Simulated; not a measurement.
## AlSiH$_{6}$OF: geometry relaxation

System: AlSiH$_{6}$OF.
Method: RHF/def2-SVP.

The input holds or restrains some coordinates. It belongs to a series of runs on one base structure; here: pulled along the bonds that form and break, towards end B. Figures and captions count atoms from 1; the log counts them from 0 in places.

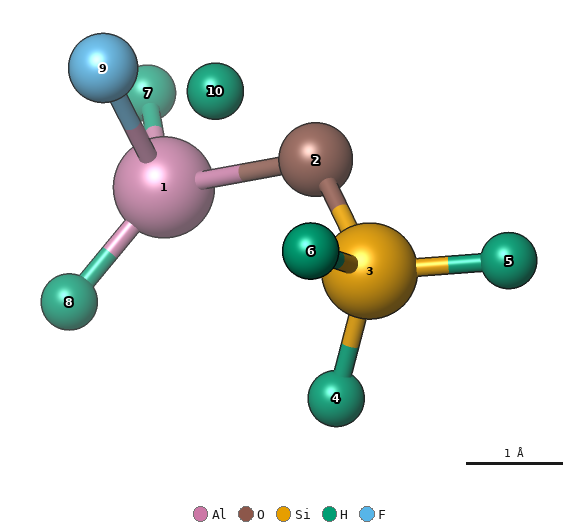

Fig. 1: The starting structure (ball-and-stick view, seen at a tilt; atoms are numbered from 1 in the order of the input). Sticks mark near contacts.

## The input
```yaml
crystal:
  periodic: [false, false, false]
  atoms:
    - { symbol: Al, position_ang: [0.0, 0.0, 0.0] }
    - { symbol: O, position_ang: [0.0, 0.0, 2.13] }
    - { symbol: Si, position_ang: [-1.3147, -0.4067, 3.0936] }
    - { symbol: H, position_ang: [-2.239, -1.2403, 2.3304] }
    - { symbol: H, position_ang: [-0.8506, -1.1432, 4.2657] }
    - { symbol: H, position_ang: [-1.9987, 0.8095, 3.5233] }
    - { symbol: H, position_ang: [1.351, 0.0, -0.78] }
    - { symbol: H, position_ang: [-1.351, 0.0, -0.78] }
    - { symbol: F, position_ang: [0.0892, 1.8864, 0.6275] }
    - { symbol: H, position_ang: [0.0593, 1.2535, 1.7062] }
basis:
  gaussian: { orbitals: def2-SVP }
hamiltonian:
  xc: hf
relax:
  f_tol: 0.15
  max_steps: 25
  restrain:
    - { distance: [0, 8], at: 1.69, k: 30.0 }
    - { distance: [9, 1], at: 1.01, k: 30.0 }
    - { distance: [0, 1], at: 2.98, k: 30.0 }
    - { distance: [9, 8], at: 2.12, k: 30.0 }
```

Run as:
```bash
dft run input.yaml --threads 1 --pin off --max-ram 2048MiB --backend cpu --events-out ev --progress --plain --runs-dir out
```

## Log
```
The last accepted step is kept in [file] (removed where the run ends without a failure and the disk answers)
Engine: dft, aarch64-unknown-linux-gnu
Functional definition: HF
  exchange = exact_x
  correlation = 0
947 factors; integrals over basis functions are off by at most 3.8e-4 eV
mean field evaluation 1: about -19273.1526 eV, gradient 3.6e1 eV
mean field evaluation 2: about -19273.1816 eV, gradient 3.6e1 eV
mean field evaluation 4: about -19276.0697 eV, gradient 2.9e0 eV
mean field evaluation 8: about -19276.1066 eV, gradient 1.9e-4 eV
mean field -19276.10659874 eV, -708.3838516895 hartree, gradient 1.5e-5 eV, S^2 0.000000; 0 other end points of the search recorded, 0 dependent functions left out
the calculation of the forces begins
reference -19276.10659874 eV, -708.3838516895 hartree; 25, 25 occupied and 69, 69 virtual orbitals, 947 factors
relax step   1: F+E_penalty+E_count = -19276.10659874 eV  Δ(F+E_penalty+E_count) = +0.000e0 eV  max|allowed force component| = 3.003e0 eV/Å  E_restraint = 24.99862606 eV  max|allowed force component, restraints' pulls added| = 2.459e1 eV/Å  Δτ_max = 0.0000 Å  (34 SCF iters, accepted)
  distance Al 0 - F 8 = 1.9900 Å
  distance H 9 - O 1 = 1.3245 Å
  distance Al 0 - O 1 = 2.1300 Å
  distance H 9 - F 8 = 1.2510 Å
these checks for a lower state are left out or cut short: starts, cluster_reference, orbital_swaps, neighbouring_geometries, increment
947 factors; integrals over basis functions are off by at most 7.8e-4 eV
mean field evaluation 16: about -19276.2902 eV, gradient 3.6e-4 eV
mean field -19276.29018975 eV, -708.3905985345 hartree, gradient 7.1e-5 eV, S^2 0.000000; 0 other end points of the search recorded, 0 dependent functions left out
[... from here on the field's lines of each further geometry are left out, up to the last ...]
relax step   2: F+E_penalty+E_count = -19276.29018975 eV  Δ(F+E_penalty+E_count) = -1.836e-1 eV  max|allowed force component| = 4.079e0 eV/Å  E_restraint = 10.18187221 eV  max|allowed force component, restraints' pulls added| = 1.840e1 eV/Å  Δτ_max = 0.1948 Å  (38 SCF iters, accepted)
relax step   3: F+E_penalty+E_count = -19277.02812631 eV  Δ(F+E_penalty+E_count) = -7.379e-1 eV  max|allowed force component| = 3.407e0 eV/Å  E_restraint = 2.65284840 eV  max|allowed force component, restraints' pulls added| = 7.952e0 eV/Å  Δτ_max = 0.1948 Å  (30 SCF iters, accepted)
relax step   4: F+E_penalty+E_count = -19277.33329794 eV  Δ(F+E_penalty+E_count) = -3.052e-1 eV  max|allowed force component| = 1.728e0 eV/Å  E_restraint = 0.18594310 eV  max|allowed force component, restraints' pulls added| = 2.193e0 eV/Å  Δτ_max = 0.1946 Å  (30 SCF iters, accepted)
relax step   5: F+E_penalty+E_count = -19277.48475539 eV  Δ(F+E_penalty+E_count) = -1.515e-1 eV  max|allowed force component| = 1.587e0 eV/Å  E_restraint = 0.05769450 eV  max|allowed force component, restraints' pulls added| = 1.032e0 eV/Å  Δτ_max = 0.2000 Å  (30 SCF iters, accepted)
relax step   6: F+E_penalty+E_count = -19277.51634039 eV  Δ(F+E_penalty+E_count) = -3.159e-2 eV  max|allowed force component| = 1.918e0 eV/Å  E_restraint = 0.02118118 eV  max|allowed force component, restraints' pulls added| = 1.091e0 eV/Å  Δτ_max = 0.1914 Å  (30 SCF iters, accepted)
relax step   7: F+E_penalty+E_count = -19277.56584986 eV  Δ(F+E_penalty+E_count) = -4.951e-2 eV  max|allowed force component| = 1.151e0 eV/Å  E_restraint = 0.02774972 eV  max|allowed force component, restraints' pulls added| = 1.774e-1 eV/Å  Δτ_max = 0.1999 Å  (30 SCF iters, accepted)
relax step   8: F+E_penalty+E_count = -19277.57284898 eV  Δ(F+E_penalty+E_count) = -6.999e-3 eV  max|allowed force component| = 1.253e0 eV/Å  E_restraint = 0.02756706 eV  max|allowed force component, restraints' pulls added| = 1.094e-1 eV/Å  Δτ_max = 0.0853 Å  (30 SCF iters, accepted)
relax step   9: F+E_penalty+E_count = -19277.57066014 eV  Δ(F+E_penalty+E_count) = +2.189e-3 eV  max|allowed force component| = 1.167e0 eV/Å  E_restraint = 0.03507889 eV  max|allowed force component, restraints' pulls added| = 6.624e-1 eV/Å  Δτ_max = 0.1766 Å  (31 SCF iters, rejected (line search))
the calculation of the forces begins
reference -19277.57544996 eV, -708.4378309761 hartree; 25, 25 occupied and 69, 69 virtual orbitals, 947 factors
relax step  10: F+E_penalty+E_count = -19277.57544996 eV  Δ(F+E_penalty+E_count) = -2.601e-3 eV  max|allowed force component| = 1.175e0 eV/Å  E_restraint = 0.02677355 eV  max|allowed force component, restraints' pulls added| = 5.929e-2 eV/Å  Δτ_max = 0.0839 Å  (30 SCF iters, accepted)
```

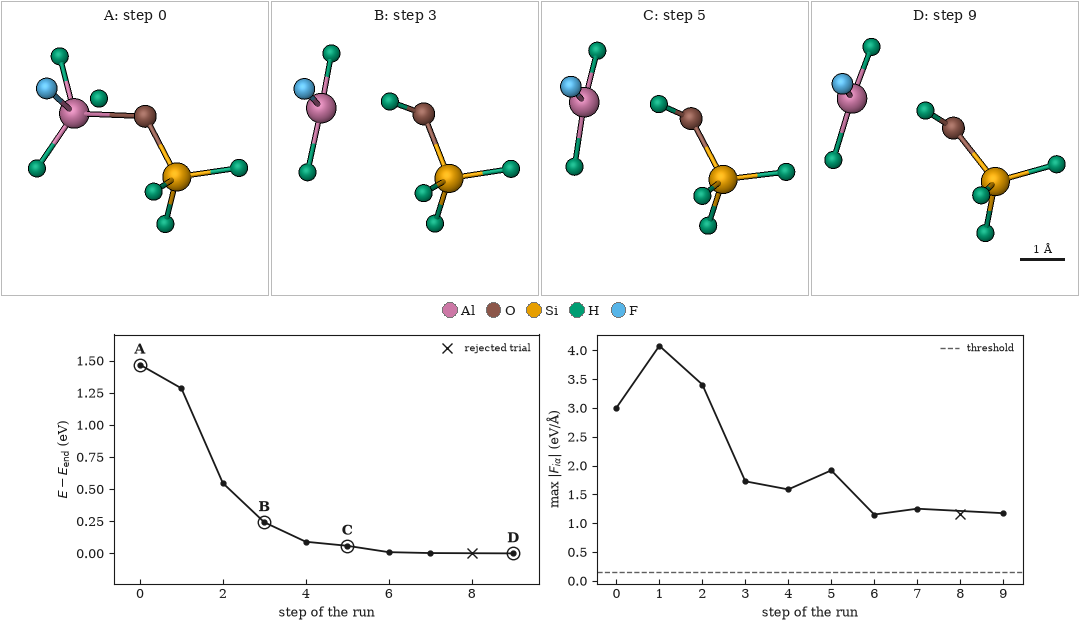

Fig. 2: Frames of the restrained relaxation (ball-and-stick view, seen at a tilt) above the curves, on which the letters mark them (the first geometry is step 0 here and step 1 in the log).

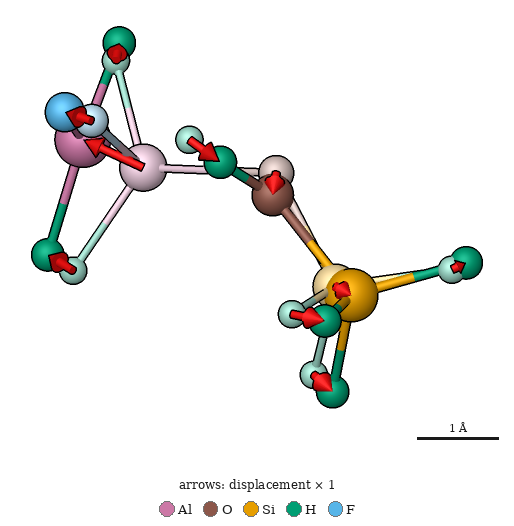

Fig. 3: Start (faint) and end (solid) with the displacements as red arrows, at true length (ball-and-stick view, seen at a tilt). The two geometries are laid on each other by the best rigid fit. The energy falls by 1.469 eV in 9 geometry steps. Largest force component: 3 eV/Å at the start, 1.2 eV/Å at the end. The line search rejected the trial step at point 8 (counted from 0) and went back. Al1 moves most after the best rigid fit: 0.83 Å. By element the largest moves are Al 0.83 Å, H 0.52 Å, F 0.45 Å, O 0.34 Å, Si 0.29 Å. Among the contacts that change: Al1–O2 2.130 → 2.968 Å, O2–H10 1.325 → 0.970 Å, Al1–F9 1.990 → 1.682 Å, Si3–H4 1.460 → 1.480 Å. New bonds form: O2–H10 (1.32 → 0.97 Å). Bonds break: Al1–O2 (2.13 → 2.97 Å). Among the angles that change: H7–Al1–F9 96.8° → 116.6°, H8–Al1–F9 101.3° → 116.6°, H7–Al1–H8 120.0° → 126.4°. (Atoms are counted from 1 in the order of the input.)

```
  distance Al 0 - F 8 = 1.6816 Å
  distance H 9 - O 1 = 0.9705 Å
  distance Al 0 - O 1 = 2.9677 Å
  distance H 9 - F 8 = 2.1204 Å
947 factors; integrals over basis functions are off by at most 1.2e-3 eV
mean field -19277.57544996 eV, -708.4378309761 hartree, gradient 5.5e-5 eV, S^2 0.000000; 1 other end points of the search recorded, 0 dependent functions left out
the calculation of the forces begins
reference -19277.57544996 eV, -708.4378309761 hartree; 25, 25 occupied and 69, 69 virtual orbitals, 947 factors
Total energy: -19277.57544996 eV, -708.4378309761 hartree
Atom 0 at     0.194985     0.453800    -0.671421 Å, force    -0.070625     0.148618     0.522841 eV/Å
Atom 1 at    -0.305340     0.103193     2.232693 Å, force     0.191604     1.175140    -0.529939 eV/Å
Atom 2 at    -1.402833    -0.416541     3.369997 Å, force     0.016647    -0.059295     0.006017 eV/Å
Atom 3 at    -2.441656    -1.230981     2.700259 Å, force     0.045077     0.023856     0.033949 eV/Å
Atom 4 at    -0.713995    -1.245047     4.384938 Å, force    -0.033519     0.043205    -0.054471 eV/Å
Atom 5 at    -2.034206     0.751744     4.026619 Å, force     0.020609    -0.011743    -0.015003 eV/Å
Atom 6 at     1.602289    -0.178466    -0.946501 Å, force    -0.018971     0.000094     0.008199 eV/Å
Atom 7 at    -1.174776    -0.032880    -1.259879 Å, force     0.019968     0.010340     0.008956 eV/Å
Atom 8 at     0.175195     1.902180     0.182761 Å, force     0.020707    -0.176270    -0.174430 eV/Å
Atom 9 at    -0.154162     1.052197     2.097234 Å, force    -0.191498    -1.153946     0.193881 eV/Å
Dipole moment:    -0.111366    -0.055673     0.061124 e Å
```

## Trajectory as extended XYZ (Å, eV, eV/Å), 10 frames, from step=1 to step=10
```
10
Properties=species:S:1:pos:R:3:forces:R:3 step=1 energy=-19276.10660
Al    0.0000    0.0000    0.0000    0.4541   2.7066   1.3673
O     0.0000    0.0000    2.1300   -0.6701   2.1625  -3.0030
Si   -1.3147   -0.4067    3.0936    0.6770   0.0496   0.0364
H    -2.2390   -1.2403    2.3304   -0.2441  -0.2432  -0.2615
H    -0.8506   -1.1432    4.2657    0.1162  -0.1865   0.2544
H    -1.9987    0.8095    3.5233   -0.1802   0.3440   0.0737
H     1.3510    0.0000   -0.7800    0.2753  -0.7757   0.2710
H    -1.3510    0.0000   -0.7800   -0.3487  -0.6440   0.3821
F     0.0892    1.8864    0.6275   -0.2307  -2.2407   1.7837
H     0.0593    1.2535    1.7062    0.1512  -1.1726  -0.9041
10
Properties=species:S:1:pos:R:3:forces:R:3 step=2 energy=-19276.29019
Al    0.0091    0.1074   -0.1623    0.3086   3.7342   1.5044
O     0.0167    0.0599    2.2768    0.2992   4.0788  -3.9952
Si   -1.3292   -0.4102    3.1165    0.0363   0.2608   0.6237
H    -2.2402   -1.2433    2.3253   -0.0465  -0.1523  -0.2772
H    -0.8506   -1.1482    4.2745   -0.0126  -0.3371   0.3641
H    -2.0048    0.8151    3.5270   -0.3961   0.2550   0.1738
H     1.3732   -0.0119   -0.7899    0.9462  -0.9426  -0.1955
H    -1.3710   -0.0096   -0.7860   -0.8153  -0.7757   0.0538
F     0.0864    1.8711    0.4893   -0.2577  -2.2866   0.0635
H     0.0559    1.1290    1.8453   -0.0623  -3.8345   1.6846
10
Properties=species:S:1:pos:R:3:forces:R:3 step=3 energy=-19277.02813
Al    0.0127    0.2075   -0.2858    0.2212   3.4066   1.1013
O     0.0282    0.1076    2.3727    0.6031   1.1714  -2.5504
Si   -1.3343   -0.4065    3.1299   -0.3447   0.1104   0.8645
H    -2.2382   -1.2439    2.3214    0.1238  -0.0368  -0.2551
H    -0.8521   -1.1539    4.2796   -0.0931  -0.3742   0.3793
H    -2.0128    0.8183    3.5303   -0.5130   0.2413   0.2229
H     1.3920   -0.0274   -0.7959    1.1754  -1.0412  -0.3575
H    -1.3869   -0.0224   -0.7877   -0.9822  -0.8370  -0.0875
F     0.0826    1.8626    0.3471   -0.2539  -1.6533  -0.1413
H     0.0542    1.0173    2.0050    0.0634  -0.9873   0.8236
10
Properties=species:S:1:pos:R:3:forces:R:3 step=4 energy=-19277.33330
Al    0.0194    0.3335   -0.4339    0.1146   1.1751   0.4727
O     0.0406    0.0965    2.4498    0.5459   0.5924  -1.7279
Si   -1.3468   -0.4076    3.1658   -0.2086  -0.0229   0.5026
H    -2.2281   -1.2408    2.3151    0.1517   0.0528  -0.0976
H    -0.8638   -1.1762    4.3021   -0.2501  -0.3462   0.4529
H    -2.0382    0.8241    3.5436   -0.4573   0.1281   0.2507
H     1.4404   -0.0777   -0.8128    0.4219  -0.6552  -0.2583
H    -1.4254   -0.0622   -0.7916   -0.2845  -0.4986  -0.0811
F     0.0712    1.8716    0.2487   -0.1405  -0.1479   0.1871
H     0.0761    0.9981    2.1300    0.1069  -0.2774   0.2990
10
Properties=species:S:1:pos:R:3:forces:R:3 step=5 energy=-19277.48476
Al    0.0673    0.3623   -0.5294   -0.1354   0.8858   0.7873
O    -0.0166    0.1282    2.3930    0.1601   1.4983  -0.8652
Si   -1.3563   -0.3937    3.2171    0.0160   0.0361   0.1670
H    -2.2644   -1.1978    2.3672    0.1188   0.0408  -0.0596
H    -0.8650   -1.2174    4.3235   -0.1263  -0.1750   0.2581
H    -2.0680    0.8055    3.6933   -0.1684   0.0164   0.1476
H     1.4619   -0.1217   -0.9672    0.3215  -0.2848  -0.1220
H    -1.3429   -0.1305   -0.9605   -0.1291  -0.2191  -0.0277
F     0.0564    1.8297    0.3090    0.0062  -0.2111  -0.3282
H     0.0732    1.0947    2.2707   -0.0634  -1.5874   0.0425
10
Properties=species:S:1:pos:R:3:forces:R:3 step=6 energy=-19277.51634
Al    0.1151    0.4597   -0.5722   -0.0669   0.0687   0.3130
O    -0.0611    0.0518    2.3611    0.0318   1.9177  -0.8740
Si   -1.3653   -0.4018    3.2985   -0.0648  -0.1826  -0.1760
H    -2.2832   -1.2043    2.4608   -0.0333   0.0092   0.0385
H    -0.9077   -1.2379    4.4235    0.0669   0.0606   0.0260
H    -2.0816    0.7946    3.7932    0.0690   0.0222   0.0238
H     1.5067   -0.1257   -0.9946   -0.0116   0.0509   0.0449
H    -1.2856   -0.1332   -0.9684    0.0551   0.0463   0.0412
F     0.0959    1.9549    0.1994    0.0255  -0.3507  -0.0422
H     0.0123    1.0011    2.1152   -0.0718  -1.6424   0.6049
10
Properties=species:S:1:pos:R:3:forces:R:3 step=7 energy=-19277.56585
Al    0.1446    0.4424   -0.6387   -0.0289   0.1621   0.5877
O    -0.1865    0.0956    2.2879    0.1496   1.0530  -0.5224
Si   -1.3878   -0.4102    3.3269    0.0842   0.1774  -0.0290
H    -2.3895   -1.1924    2.5749    0.0047  -0.0119  -0.0122
H    -0.8087   -1.2571    4.3879    0.0169  -0.0020  -0.0105
H    -2.0325    0.7813    3.9303   -0.0003  -0.0643   0.0022
H     1.5724   -0.1277   -0.9466   -0.0428  -0.0015  -0.0200
H    -1.2272   -0.1107   -1.1582    0.0249   0.0000  -0.0124
F     0.0900    1.8955    0.2065    0.0388  -0.1616  -0.2010
H    -0.0295    1.0426    2.1458   -0.2470  -1.1513   0.2176
10
Properties=species:S:1:pos:R:3:forces:R:3 step=8 energy=-19277.57285
Al    0.1718    0.4456   -0.6495   -0.0382   0.1732   0.5347
O    -0.2447    0.1085    2.2664    0.2492   1.2525  -0.6414
Si   -1.3929   -0.4106    3.3464   -0.0620  -0.1094   0.0650
H    -2.4012   -1.2185    2.6278    0.0065   0.0052   0.0154
H    -0.7559   -1.2462    4.3842    0.0023   0.0081  -0.0071
H    -2.0494    0.7536    3.9796   -0.0016   0.0308   0.0039
H     1.5775   -0.1713   -0.9574    0.0016  -0.0081   0.0035
H    -1.2057   -0.0619   -1.1943   -0.0137  -0.0032  -0.0019
F     0.1556    1.9013    0.1922    0.0177  -0.1750  -0.1720
H    -0.1096    1.0589    2.1214   -0.1619  -1.1743   0.1998
10
Properties=species:S:1:pos:R:3:forces:R:3 step=9 energy=-19277.57066 accepted=F
Al    0.2352    0.4648   -0.7030   -0.0672   0.0728   0.5709
O    -0.3995    0.1246    2.1903    0.1035   1.1671  -0.4020
Si   -1.4125   -0.4216    3.3938    0.0496  -0.2865   0.0290
H    -2.4781   -1.2587    2.7816    0.1606   0.0797   0.0915
H    -0.6330   -1.2385    4.3672   -0.1558   0.1372  -0.1885
H    -2.0397    0.7165    4.1033    0.0489   0.0385  -0.0390
H     1.6228   -0.2321   -0.9384   -0.0615   0.0366  -0.0081
H    -1.1451    0.0205   -1.3046    0.0527   0.0387  -0.0124
F     0.2563    1.9076    0.1592   -0.0062  -0.1679  -0.1899
H    -0.2608    1.0761    2.0672   -0.1247  -1.1161   0.1485
10
Properties=species:S:1:pos:R:3:forces:R:3 step=10 energy=-19277.57545
Al    0.1950    0.4538   -0.6714   -0.0706   0.1486   0.5228
O    -0.3053    0.1032    2.2327    0.1916   1.1751  -0.5299
Si   -1.4028   -0.4165    3.3700    0.0166  -0.0593   0.0060
H    -2.4417   -1.2310    2.7003    0.0451   0.0239   0.0339
H    -0.7140   -1.2450    4.3849   -0.0335   0.0432  -0.0545
H    -2.0342    0.7517    4.0266    0.0206  -0.0117  -0.0150
H     1.6023   -0.1785   -0.9465   -0.0190   0.0001   0.0082
H    -1.1748   -0.0329   -1.2599    0.0200   0.0103   0.0090
F     0.1752    1.9022    0.1828    0.0207  -0.1763  -0.1744
H    -0.1542    1.0522    2.0972   -0.1915  -1.1539   0.1939
```

## Summary

| quantity | value |
| --- | --- |
| outcome | converged under the restraints of the input |
| total energy | −19277.5754 eV |
| mean-field energy | −19277.5754 eV |
| largest force (length of the vector) at the end, held atoms and coordinates included | 1.303 eV/Å |
| hardware | 1 thread of Arm Neoverse V2, 24 GiB of memory available, shared host |
| wall time | 16 s |
| peak memory | 0.17 GiB |
